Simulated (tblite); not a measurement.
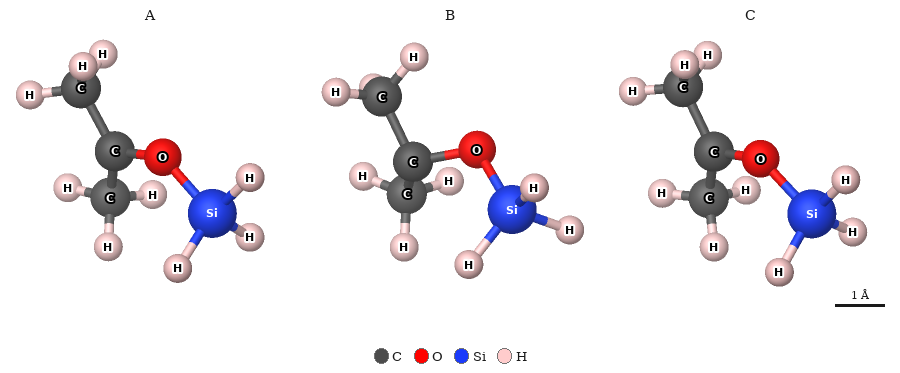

3 geometries from one relaxation of C3H9OSi (multiplicity 2), in shuffled order. A ball-and-stick model, seen from a free direction.

Level of theory: GFN2-xTB geometry optimisation, gas phase in tblite. 

**Order the frames from highest to lowest energy.**

B, A, C. They are steps 0, 125, 156, at +1.082 eV, +0.016 eV relative to the last. After 156 geometry steps the energy has fallen by 1.082 eV. The atom that moves furthest after the best rigid fit is an H atom (1.03 Å). By element the largest moves are H 1.03 Å, O 0.59 Å, C 0.27 Å, Si 0.11 Å. Among the contacts that change: O–Si 1.705 → 1.619 Å, C–O 1.395 → 1.347 Å, C–C 1.522 → 1.485 Å, C–H 1.121 → 1.087 Å. Among the angles between lasting bonds that change: C–O–Si 113.4° → 136.7°, C–C–C 105.2° → 121.6°, O–Si–H 112.9° → 99.2°. Among other motions, groups turn about O–Si by about 65°.

Run time: the GFN2-xTB geometry optimisation behind this (14 atoms in its input) took 0.76 s of wall time on one thread of Arm Neoverse V1, with a peak memory of 0.18 GiB. The host was shared with other jobs.
